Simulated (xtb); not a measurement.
## Geometry relaxation of C2H7InO2 (part 2 of 4)

Continued. System: C2H7InO2. Method: GFN2-xTB, ALPB solvent methanol (xtb 6.7.1). The starting geometry was optimised with GFN2-xTB.

Geometry of the input (Å):
```
C  -1.8308  -0.5516  1.0318
O  -0.5366  -0.4131  1.5489
In 1.2468  0.1511  0.9098
C  1.4692  0.5988  -1.3684
O  0.1941  0.6818  -1.9242
H  -2.0538  0.1899  0.2549
H  -1.9805  -1.5545  0.6125
H  -2.5468  -0.4120  1.8492
H  2.1884  0.1154  2.3804
H  1.9404  1.5751  -1.4659
H  2.0873  -0.1744  -1.8327
H  -0.1778  -0.2065  -1.9963
```

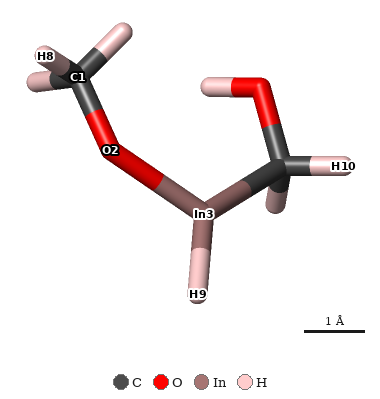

*The input geometry (stick view, seen at a tilt; atoms are numbered from 1 in the order of the input). Sticks mark near contacts.*

## The program's output, continued
```
........................................................................
.............................. CYCLE    6 ..............................
........................................................................

 iter      E             dE          RMSdq      gap      omega  full diag
   1    -17.2879136 -0.172879E+02  0.839E-02    2.56       0.0  T
   2    -17.2879138 -0.262094E-06  0.609E-02    2.55       1.0  T
   3    -17.2879194 -0.557038E-05  0.412E-02    2.56       1.0  T
   4    -17.2879211 -0.172570E-05  0.182E-02    2.56       1.6  T
   5    -17.2879217 -0.593277E-06  0.348E-03    2.56       8.3  T
   6    -17.2879217  0.735618E-09  0.218E-03    2.56      13.2  T
   7    -17.2879217 -0.161931E-08  0.810E-04    2.56      35.6  T
   8    -17.2879217 -0.219696E-09  0.111E-04    2.56     260.3  T
     SCC iter.                  ...        0 min,  0.002 sec
     gradient                   ...        0 min,  0.002 sec
 * total energy  :   -17.1677579 Eh     change       -0.3862250E-04 Eh
   gradient norm :     0.0030874 Eh/α   predicted    -0.2759925E-04 ( -28.54%)
   displ. norm   :     0.1017531 α      lambda       -0.5402074E-04
   maximum displ.:     0.0793039 α      in ANC's #3, #2, #1, ...

........................................................................
.............................. CYCLE    7 ..............................
........................................................................

 iter      E             dE          RMSdq      gap      omega  full diag
   1    -17.2876330 -0.172876E+02  0.745E-02    2.57       0.0  T
   2    -17.2876337 -0.699892E-06  0.375E-02    2.57       1.0  T
   3    -17.2876304  0.332231E-05  0.522E-02    2.57       1.0  T
   4    -17.2876346 -0.424467E-05  0.196E-02    2.57       1.5  T
   5    -17.2876351 -0.487720E-06  0.726E-03    2.57       4.0  T
   6    -17.2876352 -0.761327E-07  0.831E-04    2.57      34.7  T
   7    -17.2876352 -0.177177E-09  0.161E-04    2.57     179.5  T
     SCC iter.                  ...        0 min,  0.002 sec
     gradient                   ...        0 min,  0.002 sec
 * total energy  :   -17.1678014 Eh     change       -0.4342337E-04 Eh
   gradient norm :     0.0032582 Eh/α   predicted    -0.2729075E-04 ( -37.15%)
   displ. norm   :     0.1352601 α      lambda       -0.5946219E-04
   maximum displ.:     0.1064330 α      in ANC's #3, #2, #1, ...

........................................................................
.............................. CYCLE    8 ..............................
........................................................................

 iter      E             dE          RMSdq      gap      omega  full diag
   1    -17.2873012 -0.172873E+02  0.102E-01    2.59       0.0  T
   2    -17.2873033 -0.204183E-05  0.575E-02    2.59       1.0  T
   3    -17.2873143 -0.110807E-04  0.635E-02    2.59       1.0  T
   4    -17.2873161 -0.170831E-05  0.427E-02    2.59       1.0  T
   5    -17.2873186 -0.258945E-05  0.115E-02    2.59       2.5  T
   6    -17.2873188 -0.123048E-06  0.831E-04    2.59      34.8  T
   7    -17.2873188 -0.392848E-09  0.815E-04    2.59      35.4  T
     SCC iter.                  ...        0 min,  0.002 sec
     gradient                   ...        0 min,  0.002 sec
 * total energy  :   -17.1678448 Eh     change       -0.4345231E-04 Eh
   gradient norm :     0.0028527 Eh/α   predicted    -0.3027595E-04 ( -30.32%)
   displ. norm   :     0.1135307 α      lambda       -0.3491848E-04
   maximum displ.:     0.0899765 α      in ANC's #3, #2, #1, ...

........................................................................
.............................. CYCLE    9 ..............................
........................................................................

 iter      E             dE          RMSdq      gap      omega  full diag
   1    -17.2872692 -0.172873E+02  0.609E-02    2.60       0.0  T
   2    -17.2872697 -0.504120E-06  0.471E-02    2.60       1.0  T
   3    -17.2872765 -0.688075E-05  0.299E-02    2.60       1.0  T
   4    -17.2872762  0.331738E-06  0.253E-02    2.60       1.1  T
   5    -17.2872771 -0.912685E-06  0.709E-03    2.60       4.1  T
   6    -17.2872772 -0.365198E-07  0.679E-04    2.60      42.5  T
   7    -17.2872772 -0.329234E-09  0.468E-04    2.60      61.6  T
     SCC iter.                  ...        0 min,  0.002 sec
     gradient                   ...        0 min,  0.002 sec
 * total energy  :   -17.1678710 Eh     change       -0.2622570E-04 Eh
   gradient norm :     0.0023278 Eh/α   predicted    -0.1768521E-04 ( -32.57%)
   displ. norm   :     0.0976700 α      lambda       -0.2766960E-04
   maximum displ.:     0.0797684 α      in ANC's #3, #2, #1, ...

........................................................................
.............................. CYCLE   10 ..............................
........................................................................

 iter      E             dE          RMSdq      gap      omega  full diag
   1    -17.2876980 -0.172877E+02  0.543E-02    2.61       0.0  T
   2    -17.2876981 -0.513644E-07  0.410E-02    2.61       1.0  T
   3    -17.2877005 -0.238034E-05  0.271E-02    2.61       1.1  T
   4    -17.2877009 -0.451699E-06  0.154E-02    2.61       1.9  T
   5    -17.2877013 -0.376956E-06  0.422E-03    2.61       6.8  T
   6    -17.2877013 -0.772778E-08  0.384E-04    2.61      75.1  T
   7    -17.2877013 -0.105715E-09  0.209E-04    2.61     137.9  T
     SCC iter.                  ...        0 min,  0.002 sec
     gradient                   ...        0 min,  0.002 sec
 * total energy  :   -17.1678904 Eh     change       -0.1937113E-04 Eh
   gradient norm :     0.0016740 Eh/α   predicted    -0.1396713E-04 ( -27.90%)
   displ. norm   :     0.1563910 α      lambda       -0.1852827E-04
   maximum displ.:     0.1190681 α      in ANC's #3, #2, #1, ...

........................................................................
.............................. CYCLE   11 ..............................
........................................................................

 iter      E             dE          RMSdq      gap      omega  full diag
   1    -17.2875538 -0.172876E+02  0.939E-02    2.59       0.0  T
   2    -17.2875547 -0.953452E-06  0.483E-02    2.59       1.0  T
   3    -17.2875500  0.467602E-05  0.551E-02    2.60       1.0  T
   4    -17.2875564 -0.639219E-05  0.695E-03    2.59       4.2  T
   5    -17.2875565 -0.125647E-06  0.169E-03    2.59      17.0  T
   6    -17.2875565 -0.145731E-08  0.694E-04    2.59      41.6  T
   7    -17.2875565 -0.666240E-10  0.449E-04    2.59      64.2  T
     SCC iter.                  ...        0 min,  0.002 sec
     gradient                   ...        0 min,  0.002 sec
 * total energy  :   -17.1678956 Eh     change       -0.5218953E-05 Eh
   gradient norm :     0.0031139 Eh/α   predicted    -0.9365121E-05 (  79.44%)
   displ. norm   :     0.0307153 α      lambda       -0.1992753E-04
   maximum displ.:     0.0218646 α      in ANC's #3, #2, #4, ...

........................................................................
.............................. CYCLE   12 ..............................
........................................................................

 iter      E             dE          RMSdq      gap      omega  full diag
   1    -17.2881504 -0.172882E+02  0.322E-02    2.60       0.0  T
   2    -17.2881504 -0.283569E-07  0.174E-02    2.60       1.7  T
   3    -17.2881502  0.269541E-06  0.110E-02    2.60       2.6  T
   4    -17.2881505 -0.312744E-06  0.105E-03    2.60      27.4  T
   5    -17.2881505 -0.612104E-09  0.452E-04    2.60      63.9  T
   6    -17.2881505 -0.398135E-09  0.310E-04    2.60      93.0  T
     SCC iter.                  ...        0 min,  0.002 sec
     gradient                   ...        0 min,  0.002 sec
 * total energy  :   -17.1679076 Eh     change       -0.1196068E-04 Eh
   gradient norm :     0.0016532 Eh/α   predicted    -0.9972008E-05 ( -16.63%)
   displ. norm   :     0.0452450 α      lambda       -0.7319666E-05
   maximum displ.:     0.0274222 α      in ANC's #3, #2, #4, ...

........................................................................
.............................. CYCLE   13 ..............................
........................................................................

 iter      E             dE          RMSdq      gap      omega  full diag
   1    -17.2882112 -0.172882E+02  0.390E-02    2.60       0.0  T
   2    -17.2882113 -0.770476E-07  0.269E-02    2.60       1.1  T
   3    -17.2882099  0.139866E-05  0.190E-02    2.60       1.5  T
   4    -17.2882114 -0.152753E-05  0.236E-03    2.60      12.2  T
   5    -17.2882114  0.263624E-08  0.112E-03    2.60      25.7  T
   6    -17.2882114 -0.375163E-08  0.238E-04    2.60     121.4  T
   7    -17.2882114 -0.100897E-10  0.955E-05    2.60     302.3  T
     SCC iter.                  ...        0 min,  0.002 sec
     gradient                   ...        0 min,  0.002 sec
 * total energy  :   -17.1679155 Eh     change       -0.7894171E-05 Eh
   gradient norm :     0.0020128 Eh/α   predicted    -0.3661990E-05 ( -53.61%)
   displ. norm   :     0.0568517 α      lambda       -0.9629204E-05
   maximum displ.:     0.0341079 α      in ANC's #2, #3, #4, ...

........................................................................
.............................. CYCLE   14 ..............................
........................................................................

 iter      E             dE          RMSdq      gap      omega  full diag
   1    -17.2881082 -0.172881E+02  0.333E-02    2.60       0.0  T
   2    -17.2881083 -0.375678E-07  0.249E-02    2.60       1.2  T
   3    -17.2881077  0.523303E-06  0.158E-02    2.60       1.8  T
   4    -17.2881086 -0.880864E-06  0.341E-03    2.60       8.5  T
   5    -17.2881087 -0.276915E-07  0.890E-04    2.60      32.4  T
   6    -17.2881087 -0.173809E-09  0.487E-04    2.60      59.3  T
     SCC iter.                  ...        0 min,  0.002 sec
     gradient                   ...        0 min,  0.002 sec
 * total energy  :   -17.1679236 Eh     change       -0.8065584E-05 Eh
   gradient norm :     0.0017219 Eh/α   predicted    -0.4831367E-05 ( -40.10%)
   displ. norm   :     0.2282620 α      lambda       -0.1924747E-04
   maximum displ.:     0.1389655 α      in ANC's #2, #3, #4, ...

........................................................................
.............................. CYCLE   15 ..............................
........................................................................

 iter      E             dE          RMSdq      gap      omega  full diag
   1    -17.2872154 -0.172872E+02  0.119E-01    2.59       0.0  T
   2    -17.2872160 -0.631699E-06  0.739E-02    2.59       1.0  T
   3    -17.2872035  0.125154E-04  0.691E-02    2.60       1.0  T
   4    -17.2872177 -0.141805E-04  0.199E-02    2.60       1.4  T
   5    -17.2872185 -0.838822E-06  0.488E-03    2.59       5.9  T
   6    -17.2872185 -0.123908E-07  0.186E-03    2.59      15.6  T
   7    -17.2872186 -0.251853E-08  0.348E-04    2.59      83.0  T
   8    -17.2872186 -0.125855E-09  0.131E-04    2.59     220.8  T
     SCC iter.                  ...        0 min,  0.004 sec
     gradient                   ...        0 min,  0.004 sec
 * total energy  :   -17.1679340 Eh     change       -0.1048721E-04 Eh
   gradient norm :     0.0024492 Eh/α   predicted    -0.9846220E-05 (  -6.11%)
   displ. norm   :     0.0256462 α      lambda       -0.9114397E-05
   maximum displ.:     0.0182767 α      in ANC's #3, #2, #4, ...

........................................................................
.............................. CYCLE   16 ..............................
........................................................................

 iter      E             dE          RMSdq      gap      omega  full diag
   1    -17.2878373 -0.172878E+02  0.199E-02    2.60       0.0  T
   2    -17.2878373 -0.780961E-07  0.125E-02    2.60       2.3  T
   3    -17.2878372  0.128894E-06  0.524E-03    2.60       5.5  T
   4    -17.2878373 -0.140011E-06  0.277E-03    2.60      10.4  T
   5    -17.2878373 -0.390592E-08  0.151E-03    2.60      19.1  T
   6    -17.2878373 -0.858314E-09  0.285E-04    2.60     101.1  T
   7    -17.2878373 -0.139764E-10  0.833E-05    2.60     346.6  T
     SCC iter.                  ...        0 min,  0.003 sec
     gradient                   ...        0 min,  0.004 sec
 * total energy  :   -17.1679398 Eh     change       -0.5747956E-05 Eh
   gradient norm :     0.0014191 Eh/α   predicted    -0.4561520E-05 ( -20.64%)
   displ. norm   :     0.0289677 α      lambda       -0.4764659E-05
   maximum displ.:     0.0182651 α      in ANC's #2, #4, #5, ...

........................................................................
.............................. CYCLE   17 ..............................
........................................................................

 iter      E             dE          RMSdq      gap      omega  full diag
   1    -17.2881368 -0.172881E+02  0.410E-02    2.60       0.0  T
   2    -17.2881369 -0.116041E-06  0.380E-02    2.60       1.0  T
   3    -17.2881373 -0.334880E-06  0.133E-02    2.59       2.2  T
   4    -17.2881377 -0.398229E-06  0.411E-03    2.60       7.0  T
   5    -17.2881377 -0.479890E-09  0.157E-03    2.60      18.4  T
   6    -17.2881377 -0.154630E-08  0.527E-04    2.60      54.8  T
   7    -17.2881377 -0.126203E-09  0.606E-05    2.60     476.2  T
     SCC iter.                  ...        0 min,  0.003 sec
     gradient                   ...        0 min,  0.004 sec
 * total energy  :   -17.1679434 Eh     change       -0.3624190E-05 Eh
   gradient norm :     0.0004357 Eh/α   predicted    -0.2382944E-05 ( -34.25%)
   displ. norm   :     0.0413224 α      lambda       -0.1781772E-05
   maximum displ.:     0.0260110 α      in ANC's #4, #2, #1, ...

   *** GEOMETRY OPTIMIZATION CONVERGED AFTER 17 ITERATIONS ***

------------------------------------------------------------------------
 total energy gain   :        -0.0013499 Eh       -0.8471 kcal/mol
 total RMSD          :         0.3452562 a0        0.1827 Å
 total power (kW/mol):        -0.2084834 (step)  -30.2774 (real)
------------------------------------------------------------------------

 ANCopt (total)                0 d,  0 h,  0 min,  0.117 sec
 optimizer setup                ...        0 min,  0.000 sec (  0.050%)
 model hessian                  ...        0 min,  0.001 sec (  0.534%)
 ANC generation                 ...        0 min,  0.000 sec (  0.194%)
 coordinate transformation      ...        0 min,  0.000 sec (  0.081%)
 single point calculation       ...        0 min,  0.112 sec ( 95.372%)
 optimization log               ...        0 min,  0.001 sec (  1.147%)
 hessian update                 ...        0 min,  0.000 sec (  0.156%)
 rational function              ...        0 min,  0.002 sec (  1.642%)

================
 final structure:
================
12
 xtb: 6.7.1
C           -1.87216792425367       -0.57315015453908        1.13438591759789
O           -0.54067234337346       -0.43346013956935        1.54121903798243
In           1.27268336643556        0.11005214257527        0.86260612102399
C            1.46799369553126        0.67184000059272       -1.43440730912587
O            0.21908908595277        0.60478058057436       -2.00669273401138
H           -2.12085684797212        0.08776312717713        0.29721777535649
H           -2.07956004905899       -1.60856434109392        0.83946009336242
H           -2.52613328745621       -0.31820209862184        1.97671949197641
H            2.12647068086695        0.03830656038879        2.42003171109574
H            1.80233975425331        1.70730917347873       -1.42072688927775
H            2.20626797305998        0.00285270588980       -1.87498567439876
H            0.04456589601391       -0.28951755685230       -2.33482754158160

 Bond Distances (Angstroems)
```

The xtb run behind this (12 atoms in its input) took 0.18 s of wall time on one thread of Intel Xeon at 2.7 GHz. Command: `xtb mol.xyz --alpb methanol -I detailed.inp -o > xtb.out 2> xtb.err`. The host was shared with other jobs, which can slow a run.
